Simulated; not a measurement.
C2H7Ga

Input

```
crystal:
  periodic: [false, false, false]
  atoms:
    - {symbol: C, position_ang: [-0.734186, -0.254488, 1.416820]}
    - {symbol: C, position_ang: [-1.097386, -0.704265, 0.001512]}
    - {symbol: Ga, position_ang: [-1.334152, 0.718580, -1.343127]}
    - {symbol: H, position_ang: [0.213112, 0.308843, 1.435811]}
    - {symbol: H, position_ang: [-2.030872, -1.299894, 0.001547]}
    - {symbol: H, position_ang: [-0.335422, -1.399046, -0.402044]}
    - {symbol: H, position_ang: [-1.153662, 2.230429, -0.953141]}
    - {symbol: H, position_ang: [-1.707455, 0.343201, -2.821924]}
    - {symbol: H, position_ang: [-1.504098, 0.408137, 1.844878]}
    - {symbol: H, position_ang: [-0.618770, -1.106986, 2.108259]}
basis:
  gaussian:
    orbitals: def2-TZVPD
hamiltonian:
  xc: pbe0
output: {forces: true, orbitals: {seedname: orbitals}}
```

Run with:

```sh
dft run input.yaml --threads 2 --pin off --max-ram 4350MiB --events-out events.jsonl --progress --plain --runs-dir runs
```

Geometry: r2SCAN-D4/def2-SVP.

Level of theory: isolated molecule in a Gaussian basis; Kohn-Sham density functional theory, functional PBE0.

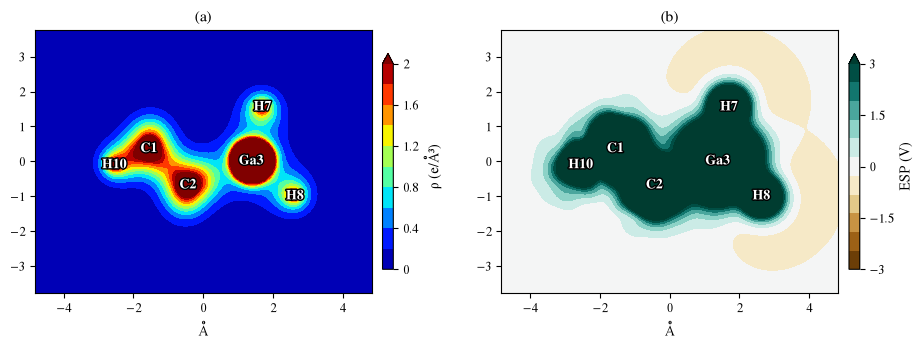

Figure 1. (a) electron density; (b) electrostatic potential on the plane of atoms C2, Ga3 and H8.

**Interpret the plot.**

The plane passes through C, Ga and H nuclei. C–C (1.53 Å): ρ is about 1.6 e/Å³ halfway. C–Ga (1.97 Å): ρ at the midpoint is about 0.79 e/Å³. C–H (1.10 Å): the density is about 1.9 e/Å³ at the midpoint. Ga–H (1.57 Å): the density is about 0.98 e/Å³ at the midpoint. In this plane, outside the dense part of the molecule, the potential is most negative (−0.5 V) near H8.

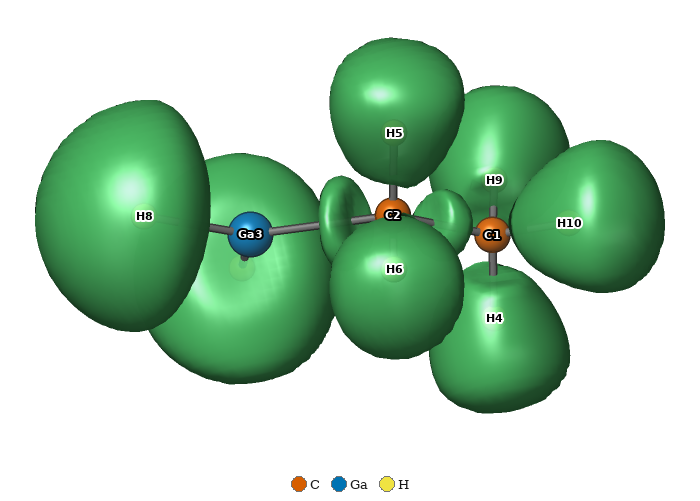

Figure 2. Isosurface of the electron localisation function at 0.8 (green), seen from one side. Only the valence region is drawn (cores and ρ < 0.01 e/Å³ removed).

**Identify the bonds, lone pairs and shells in this picture.**

At this value the surface marks out one region between bonded C–C atoms (shared pairs), seven regions around hydrogen nuclei and one lobe of the valence shell of C pointing towards Ga (polar bonds). Along the contacts the grid gives the following. C–C (1.53 Å): the ELF peaks at about 0.95 between the atoms, as expected for a covalent bond. C–Ga (1.97 Å): the ELF peaks at about 0.90 in the valence shell of C, 0.7 Å from its nucleus, and is about 0.55 at the midpoint.

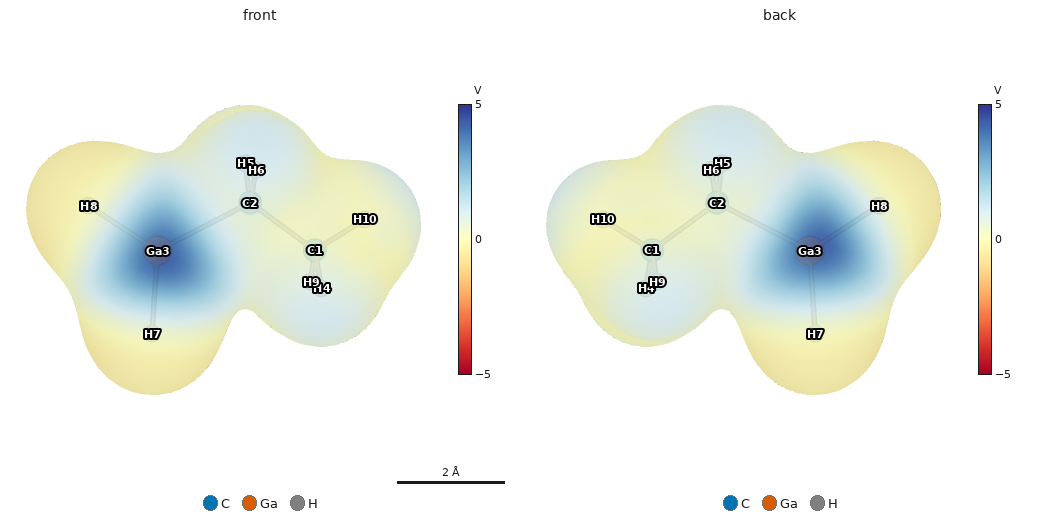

Figure 3. The molecular electrostatic potential painted on the density surface at 0.004 e/bohr³, seen from the front and from behind; the colour scale runs from red (negative) to blue (positive).

**Which sites attract a positive test charge, and which a negative one?**

A positive charge is drawn to the negative regions and a negative charge to the positive ones. The most negative region (about −0.4 V, or −9 kcal/mol for a unit charge) lies over H7 and H8, the most positive (about +4.2 V, or +97 kcal/mol for a unit charge) over Ga3.

**What dipole moment does the calculation give?**

Its dipole moment is 0.74 D.

Run time: the run behind this (10 atoms in its input) took 12 s on 2 threads of Intel Xeon at 2.5 GHz (Skylake/Cascade Lake). The host was shared, so the time is rough. The program was a development build.
